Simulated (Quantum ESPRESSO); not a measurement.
# Carriers in GeF2 (invented, fluorite type), part 4 of 7

Wanted: the gap, valleys, effective masses and constant-relaxation-time transport of GeF2 (invented, fluorite type).

Quantum ESPRESSO 7.5; DFT LDA, scalar-relativistic, plane waves, GBRV ultrasoft pseudopotentials.

So far, gap on the ground-state mesh (eV): step 2 (a first look on a coarse mesh) 3.12; step 3 (relaxation) 3.67. The relaxed cell has a = 5.365 Å (conventional setting).

### Step 5. Band mesh and path

Transport needs the bands over the whole zone. They are solved at fixed density on 18×18×18 points, with empty bands.

File nscf.in:

```
&CONTROL
  verbosity = 'high'
  calculation = 'nscf'
  prefix      = 'x'
  outdir      = './tmp'
  pseudo_dir  = './pseudo'
/
&SYSTEM
  nbnd = 23
  ibrav       = 0
  nat         = 3
  ntyp        = 2
  ecutwfc     = 45.0
  ecutrho     = 270.0
  occupations = 'fixed'
/
&ELECTRONS
  diago_full_acc = .true.
  diago_thr_init = 1.0d-9
  conv_thr         = 1.0d-12
  mixing_beta      = 0.7
  electron_maxstep = 100
/
ATOMIC_SPECIES
 Ge     72.6300  Ge.upf
 F      18.9984  F.upf
CELL_PARAMETERS angstrom
     0.000000000    2.682454657    2.682454657
     2.682454657    0.000000000    2.682454657
     2.682454657    2.682454657    0.000000000
ATOMIC_POSITIONS crystal
 Ge     0.000000000   0.000000000   0.000000000
 F      0.250000000   0.250000000   0.250000000
 F      0.750000000   0.750000000   0.750000000
K_POINTS automatic
 18 18 18 0 0 0
```

Launch:

```console
$ OMP_NUM_THREADS=1 mpirun -n 4 pw.x -nk 4 -in nscf.in > nscf.out
```

The program printed:

```text
[banner, memory and clock lines left out]
Program PWSCF v.7.5

     Atomic positions and unit cell read from directory:
     ./tmp/x.save/

     Message from routine setup:
     using ibrav=0 with symmetry is DISCOURAGED, use correct ibrav instead

     G-vector sticks info

     bravais-lattice index     =            0
     lattice parameter (alat)  =       7.1688  a.u.
     unit-cell volume          =     260.5096 (a.u.)^3
     number of atoms/cell      =            3
     number of atomic types    =            2
     number of electrons       =        28.00
     number of Kohn-Sham states=           23
     kinetic-energy cutoff     =      45.0000  Ry
     charge density cutoff     =     270.0000  Ry
     Exchange-correlation=  SLA  PZ   NOGX NOGC
                           (   1   1   0   0   0   0   0)

     celldm(1)=   7.168797  celldm(2)=   0.000000  celldm(3)=   0.000000
     celldm(4)=   0.000000  celldm(5)=   0.000000  celldm(6)=   0.000000

     crystal axes: (cart. coord. in units of alat)
               a(1) = (   0.000000   0.707107   0.707107 )
               a(2) = (   0.707107   0.000000   0.707107 )
               a(3) = (   0.707107   0.707107   0.000000 )

     reciprocal axes: (cart. coord. in units 2 pi/alat)
               b(1) = ( -0.707107  0.707107  0.707107 )
               b(2) = (  0.707107 -0.707107  0.707107 )
               b(3) = (  0.707107  0.707107 -0.707107 )

     PseudoPot. # 1 for Ge read from file:
     ./pseudo/Ge.upf
     Pseudo is Ultrasoft + core correction, Zval = 14.0
     Using radial grid of  873 points,  6 beta functions with:
                l(1) =   0
                l(2) =   0
                l(3) =   1
                l(4) =   1
                l(5) =   2
                l(6) =   2
     Q(r) pseudized with  8 coefficients,  rinner =    1.400   1.400   1.400
                                                       1.400   1.400

     PseudoPot. # 2 for F  read from file:
     ./pseudo/F.upf
     Pseudo is Ultrasoft, Zval =  7.0
     Using radial grid of  799 points,  4 beta functions with:
                l(1) =   0
                l(2) =   0
                l(3) =   1
                l(4) =   1
     Q(r) pseudized with  8 coefficients,  rinner =    0.950   0.950   0.950

     atomic species   valence    mass     pseudopotential
     Ge               14.00    72.63000     Ge( 1.00)
     F                 7.00    18.99840     F ( 1.00)

     48 Sym. Ops., with inversion, found

   Cartesian axes

     site n.     atom                  positions (alat units)
         1        Ge     tau(   1) = (   0.0000000   0.0000000   0.0000000  )
         2        F      tau(   2) = (   0.3535534   0.3535534   0.3535534  )
         3        F      tau(   3) = (   1.0606602   1.0606602   1.0606602  )

   Crystallographic axes

     site n.     atom                  positions (cryst. coord.)
         1        Ge     tau(   1) = (  0.0000000  0.0000000  0.0000000  )
         2        F      tau(   2) = (  0.2500000  0.2500000  0.2500000  )
         3        F      tau(   3) = (  0.7500000  0.7500000  0.7500000  )

     number of k points=   195
                       cart. coord. in units 2pi/alat
        k(    1) = (   0.0000000   0.0000000   0.0000000), wk =   0.0003429
        k(    2) = (   0.0392837   0.0392837  -0.0392837), wk =   0.0027435
        k(    3) = (   0.0785674   0.0785674  -0.0785674), wk =   0.0027435
        k(    4) = (   0.1178511   0.1178511  -0.1178511), wk =   0.0027435
        k(    5) = (   0.1571348   0.1571348  -0.1571348), wk =   0.0027435
        k(    6) = (   0.1964186   0.1964186  -0.1964186), wk =   0.0027435
        [...]

                       cryst. coord.
        k(    1) = (   0.0000000   0.0000000   0.0000000), wk =   0.0003429
        k(    2) = (  -0.0000000  -0.0000000   0.0555556), wk =   0.0027435
        k(    3) = (  -0.0000000  -0.0000000   0.1111111), wk =   0.0027435
        k(    4) = (   0.0000000   0.0000000   0.1666667), wk =   0.0027435
        k(    5) = (  -0.0000000  -0.0000000   0.2222222), wk =   0.0027435
        k(    6) = (  -0.0000000  -0.0000000   0.2777778), wk =   0.0027435
        [...]

     Dense  grid:    19579 G-vectors     FFT dimensions: (  40,  40,  40)

     Smooth grid:    10777 G-vectors     FFT dimensions: (  32,  32,  32)

     Dynamical RAM for                 wfc:       0.47 MB

     Dynamical RAM for     wfc (w. buffer):       0.47 MB

     Dynamical RAM for           str. fact:       0.60 MB

     Dynamical RAM for           local pot:       0.00 MB

     Dynamical RAM for          nlocal pot:       0.69 MB

     Dynamical RAM for                qrad:       2.64 MB

     Dynamical RAM for          rho,v,vnew:       2.36 MB

     Dynamical RAM for           G-vectors:       1.20 MB

     Dynamical RAM for          h,s,v(r/c):       0.10 MB

     Dynamical RAM for          <psi|beta>:       0.01 MB

     Dynamical RAM for                 psi:       0.93 MB

     Dynamical RAM for                hpsi:       0.93 MB

     Dynamical RAM for                spsi:       0.93 MB

     Dynamical RAM for      wfcinit/wfcrot:       0.94 MB

     Dynamical RAM for           addusdens:      14.26 MB

     The potential is recalculated from file :
     ./tmp/x.save/charge-density

     Starting wfcs are   17 randomized atomic wfcs +    6 random wfcs

     Band Structure Calculation
     Davidson diagonalization with overlap

     Computing kpt #:     1  of    49 on this pool

     Computing kpt #:     2  of    49 on this pool

     Computing kpt #:     3  of    49 on this pool

     Computing kpt #:     4  of    49 on this pool

     Computing kpt #:     5  of    49 on this pool

     Computing kpt #:     6  of    49 on this pool

     Computing kpt #:     7  of    49 on this pool

     Computing kpt #:     8  of    49 on this pool

     Computing kpt #:     9  of    49 on this pool

     Computing kpt #:    10  of    49 on this pool

     Computing kpt #:    11  of    49 on this pool

     Computing kpt #:    12  of    49 on this pool

     Computing kpt #:    13  of    49 on this pool

     Computing kpt #:    14  of    49 on this pool

     Computing kpt #:    15  of    49 on this pool

     Computing kpt #:    16  of    49 on this pool

[...]
Computing kpt #:    42  of    49 on this pool

     Computing kpt #:    43  of    49 on this pool

     Computing kpt #:    44  of    49 on this pool

     Computing kpt #:    45  of    49 on this pool

     Computing kpt #:    46  of    49 on this pool

     Computing kpt #:    47  of    49 on this pool

     Computing kpt #:    48  of    49 on this pool

     Computing kpt #:    49  of    49 on this pool

     ethr =  1.00E-09,  avg # of iterations = 20.8

     End of band structure calculation

          k = 0.0000 0.0000 0.0000 (  1363 PWs)   bands (ev):

   -18.0602 -18.0602 -18.0602 -18.0462 -18.0462 -17.1517 -15.8031   0.7206
     1.0925   1.0925   1.0925   2.2588   2.2588   2.2588  10.6544  10.6544
    10.6544  16.3225  19.6446  19.6446  23.8597  23.8597  23.8597

          k = 0.0393 0.0393-0.0393 (  1351 PWs)   bands (ev):

   -18.0630 -18.0600 -18.0600 -18.0462 -18.0462 -17.1394 -15.8072   0.5363
     1.0686   1.0911   1.0911   2.2438   2.2438   2.4746  10.5877  10.6904
    10.6904  16.4852  19.6063  19.6063  23.8083  23.8666  23.8666

          k = 0.0786 0.0786-0.0786 (  1327 PWs)   bands (ev):

   -18.0713 -18.0592 -18.0592 -18.0461 -18.0461 -17.1027 -15.8202   0.1354
     1.0319   1.0880   1.0880   2.1999   2.1999   2.9333  10.4248  10.7950
    10.7950  16.9163  19.5056  19.5056  23.6411  23.8921  23.8921

          k = 0.1179 0.1179-0.1179 (  1330 PWs)   bands (ev):

   -18.0849 -18.0583 -18.0583 -18.0460 -18.0460 -17.0415 -15.8441  -0.3075
     0.9860   1.0854   1.0854   2.1311   2.1311   3.4510  10.2411  10.9573
    10.9573  17.4770  19.3744  19.3744  23.2850  23.9457  23.9457

     [... levels at further points cut ...]
          k =-0.7071 0.3143-0.0000 (  1328 PWs)   bands (ev):

   -18.1432 -18.1175 -18.0494 -18.0443 -18.0438 -16.3151 -16.2104  -2.6687
    -0.4960   0.8805   1.3655   2.8533   2.8951   5.2590  10.5374  11.1362
    12.5229  14.3696  20.3013  21.7532  22.5703  25.2102  25.4466

     highest occupied, lowest unoccupied level (ev):     5.2943    8.9570

     XML data file, pseudopotentials, collected wavefunctions
```

The job ended after 8.7 s (4 MPI ranks of Arm Neoverse V2, shared host; peak memory 0.06 GiB; 34 s of CPU time).

This step gave:

| Quantity | Value |
| --- | --- |
| gap on the band mesh | 3.663 eV |

### Step 6. Bands along a path

The levels are followed along a path through the zone.

A path through the symmetry points, for the eye.

bands.in, as its differences from nscf.in of step 5:

```diff
@@ -2,3 +2,3 @@
   verbosity = 'high'
-  calculation = 'nscf'
+  calculation = 'bands'
   prefix      = 'x'
@@ -34,3 +34,12 @@
  F      0.750000000   0.750000000   0.750000000
-K_POINTS automatic
- 18 18 18 0 0 0
+K_POINTS crystal
+ 50
+   0.000000000  0.000000000  0.000000000 1
+   0.062500000  0.000000000  0.062500000 1
+   0.125000000  0.000000000  0.125000000 1
+   0.187500000  0.000000000  0.187500000 1
+   0.250000000  0.000000000  0.250000000 1
+   0.312500000  0.000000000  0.312500000 1
+   0.375000000  0.000000000  0.375000000 1
+   0.437500000  0.000000000  0.437500000 1
+      [... 42 more points cut here ...]
```

Launch:

```console
$ OMP_NUM_THREADS=1 mpirun -n 4 pw.x -nk 4 -in bands.in > bands.out
```

The program printed:

```text
[banner, memory and clock lines left out]
Program PWSCF v.7.5

     Atomic positions and unit cell read from directory:
     ./tmp/x.save/

     Message from routine setup:
     using ibrav=0 with symmetry is DISCOURAGED, use correct ibrav instead

     G-vector sticks info

     bravais-lattice index     =            0
     lattice parameter (alat)  =       7.1688  a.u.
     unit-cell volume          =     260.5096 (a.u.)^3
     number of atoms/cell      =            3
     number of atomic types    =            2
     number of electrons       =        28.00
     number of Kohn-Sham states=           23
     kinetic-energy cutoff     =      45.0000  Ry
     charge density cutoff     =     270.0000  Ry
     Exchange-correlation=  SLA  PZ   NOGX NOGC
                           (   1   1   0   0   0   0   0)

     celldm(1)=   7.168797  celldm(2)=   0.000000  celldm(3)=   0.000000
     celldm(4)=   0.000000  celldm(5)=   0.000000  celldm(6)=   0.000000

     crystal axes: (cart. coord. in units of alat)
               a(1) = (   0.000000   0.707107   0.707107 )
               a(2) = (   0.707107   0.000000   0.707107 )
               a(3) = (   0.707107   0.707107   0.000000 )

     reciprocal axes: (cart. coord. in units 2 pi/alat)
               b(1) = ( -0.707107  0.707107  0.707107 )
               b(2) = (  0.707107 -0.707107  0.707107 )
               b(3) = (  0.707107  0.707107 -0.707107 )

     PseudoPot. # 1 for Ge read from file:
     ./pseudo/Ge.upf
     Pseudo is Ultrasoft + core correction, Zval = 14.0
     Using radial grid of  873 points,  6 beta functions with:
                l(1) =   0
                l(2) =   0
                l(3) =   1
                l(4) =   1
                l(5) =   2
                l(6) =   2
     Q(r) pseudized with  8 coefficients,  rinner =    1.400   1.400   1.400
                                                       1.400   1.400

     PseudoPot. # 2 for F  read from file:
     ./pseudo/F.upf
     Pseudo is Ultrasoft, Zval =  7.0
     Using radial grid of  799 points,  4 beta functions with:
                l(1) =   0
                l(2) =   0
                l(3) =   1
                l(4) =   1
     Q(r) pseudized with  8 coefficients,  rinner =    0.950   0.950   0.950

     atomic species   valence    mass     pseudopotential
     Ge               14.00    72.63000     Ge( 1.00)
     F                 7.00    18.99840     F ( 1.00)

     48 Sym. Ops., with inversion, found

   Cartesian axes

     site n.     atom                  positions (alat units)
         1        Ge     tau(   1) = (   0.0000000   0.0000000   0.0000000  )
         2        F      tau(   2) = (   0.3535534   0.3535534   0.3535534  )
         3        F      tau(   3) = (   1.0606602   1.0606602   1.0606602  )

   Crystallographic axes

     site n.     atom                  positions (cryst. coord.)
         1        Ge     tau(   1) = (  0.0000000  0.0000000  0.0000000  )
         2        F      tau(   2) = (  0.2500000  0.2500000  0.2500000  )
         3        F      tau(   3) = (  0.7500000  0.7500000  0.7500000  )

     number of k points=    50
                       cart. coord. in units 2pi/alat
        k(    1) = (   0.0000000   0.0000000   0.0000000), wk =   0.0400000
        k(    2) = (   0.0000000   0.0883883   0.0000000), wk =   0.0400000
        k(    3) = (   0.0000000   0.1767767   0.0000000), wk =   0.0400000
        k(    4) = (  -0.0000000   0.2651650   0.0000000), wk =   0.0400000
        k(    5) = (   0.0000000   0.3535534   0.0000000), wk =   0.0400000
        k(    6) = (   0.0000000   0.4419417  -0.0000000), wk =   0.0400000
        [...]

                       cryst. coord.
        k(    1) = (   0.0000000   0.0000000   0.0000000), wk =   0.0400000
        k(    2) = (   0.0625000   0.0000000   0.0625000), wk =   0.0400000
        k(    3) = (   0.1250000   0.0000000   0.1250000), wk =   0.0400000
        k(    4) = (   0.1875000   0.0000000   0.1875000), wk =   0.0400000
        k(    5) = (   0.2500000   0.0000000   0.2500000), wk =   0.0400000
        k(    6) = (   0.3125000   0.0000000   0.3125000), wk =   0.0400000
        [...]

     Dense  grid:    19579 G-vectors     FFT dimensions: (  40,  40,  40)

     Smooth grid:    10777 G-vectors     FFT dimensions: (  32,  32,  32)

     Dynamical RAM for                 wfc:       0.47 MB

     Dynamical RAM for     wfc (w. buffer):       0.47 MB

     Dynamical RAM for           str. fact:       0.60 MB

     Dynamical RAM for           local pot:       0.00 MB

     Dynamical RAM for          nlocal pot:       0.69 MB

     Dynamical RAM for                qrad:       2.64 MB

     Dynamical RAM for          rho,v,vnew:       2.36 MB

     Dynamical RAM for           G-vectors:       1.20 MB

     Dynamical RAM for          h,s,v(r/c):       0.10 MB

     Dynamical RAM for          <psi|beta>:       0.01 MB

     Dynamical RAM for                 psi:       0.93 MB

     Dynamical RAM for                hpsi:       0.93 MB

     Dynamical RAM for                spsi:       0.93 MB

     Dynamical RAM for      wfcinit/wfcrot:       0.94 MB

     Dynamical RAM for           addusdens:      14.26 MB

     The potential is recalculated from file :
     ./tmp/x.save/charge-density

     Starting wfcs are   17 randomized atomic wfcs +    6 random wfcs

     Band Structure Calculation
     Davidson diagonalization with overlap

     Computing kpt #:     1  of    13 on this pool

     Computing kpt #:     2  of    13 on this pool

     Computing kpt #:     3  of    13 on this pool

     Computing kpt #:     4  of    13 on this pool

     Computing kpt #:     5  of    13 on this pool

     Computing kpt #:     6  of    13 on this pool

     Computing kpt #:     7  of    13 on this pool

     Computing kpt #:     8  of    13 on this pool

     Computing kpt #:     9  of    13 on this pool

     Computing kpt #:    10  of    13 on this pool

     Computing kpt #:    11  of    13 on this pool

     Computing kpt #:    12  of    13 on this pool

     Computing kpt #:    13  of    13 on this pool

     ethr =  1.00E-09,  avg # of iterations = 19.4

     End of band structure calculation

          k = 0.0000 0.0000 0.0000 (  1363 PWs)   bands (ev):

   -18.0602 -18.0602 -18.0602 -18.0462 -18.0462 -17.1517 -15.8031   0.7206
     1.0925   1.0925   1.0925   2.2588   2.2588   2.2588  10.6544  10.6544
    10.6544  16.3225  19.6446  19.6446  23.8597  23.8597  23.8597

          k = 0.0000 0.0884 0.0000 (  1335 PWs)   bands (ev):

   -18.0652 -18.0596 -18.0596 -18.0463 -18.0460 -17.1312 -15.8098   0.4287
     1.0299   1.0299   1.1569   2.2860   2.2860   2.5162  10.4934  10.7407
    10.7407  16.5862  19.4535  19.7213  23.6961  23.9101  23.9101

          k = 0.0000 0.1768 0.0000 (  1323 PWs)   bands (ev):

   -18.0795 -18.0579 -18.0579 -18.0470 -18.0454 -17.0724 -15.8285  -0.1670
     0.8639   0.8639   1.3430   2.3553   2.3553   3.0158  10.1084  10.9814
    10.9814  17.1065  19.1527  19.9513  23.2385  24.0541  24.0541

          k =-0.0000 0.2652 0.0000 (  1327 PWs)   bands (ev):

   -18.1011 -18.0553 -18.0553 -18.0479 -18.0447 -16.9824 -15.8558  -0.8271
     0.6397   0.6397   1.6291   2.4458   2.4458   3.5374   9.6700  11.3288
    11.3288  16.9928  19.6497  20.3349  22.5721  24.2558  24.2558

     [... levels at further points cut ...]
          k = 0.0000 0.7071 0.0000 (  1338 PWs)   bands (ev):

   -18.1960 -18.0520 -18.0444 -18.0444 -18.0414 -16.5692 -15.9621  -2.8162
    -0.1418  -0.1418   2.7701   2.7701   2.9810   4.9171   8.9838  12.6509
    12.6509  13.7812  19.8497  24.4419  24.4419  24.5133  24.6340

     XML data file, pseudopotentials, collected wavefunctions
```

The job ended after 2.8 s (4 MPI ranks; peak memory 0.06 GiB; 11 s of CPU time).

Electronic bands along the path, in eV, zero at the Fermi or highest occupied level of the dense run; v1 is the highest filled band, c1 the lowest empty one:

```
    point     v4     v3     v2     v1    c1    c2    c3     c4
        Γ  -4.20  -3.04  -3.04  -3.04  5.36  5.36  5.36  11.03
        X  -2.52  -2.52  -2.31  -0.38  3.69  7.36  7.36   8.49
        U  -3.22  -2.80  -2.38  -0.09  4.75  6.38  7.18   9.13
jump to K  -3.22  -2.80  -2.38  -0.09  4.75  6.38  7.18   9.13
        Γ  -4.20  -3.04  -3.04  -3.04  5.36  5.36  5.36  11.03
        L  -4.14  -3.62  -3.62   0.00  4.82  6.64  6.64  13.28
        W  -4.18  -2.43  -2.41  -0.03  5.54  5.54  7.22   9.10
        X  -2.52  -2.52  -2.31  -0.38  3.69  7.36  7.36   8.49
```

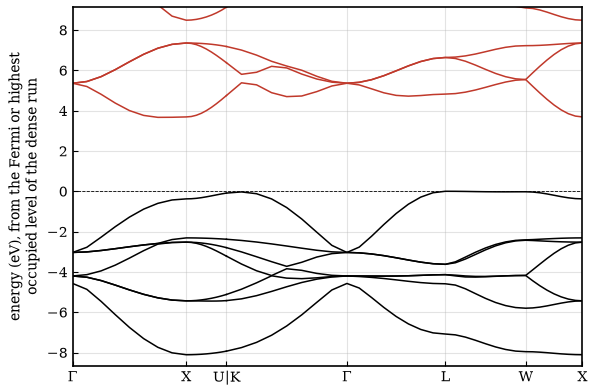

Electronic bands along the path; lines of filled and empty bands in two colours.

The path shows an indirect gap of 3.67 eV (valence top at L, conduction bottom between Γ and X). The least direct gap is 4.07 eV.

(Part 4 of 7 ends here.)

[Launcher and loader lines and one remark on files are left out of these logs.]

[Logs are printed without paths, hosts, clocks, repeated set-up lines and the standing remarks that a program may print on its own settings, such as how far it seeks lower states.]

[Hosts, paths, dates, database ids (printed as entryN), source tags and the programs' standing remarks are cut or masked in the printed files.]
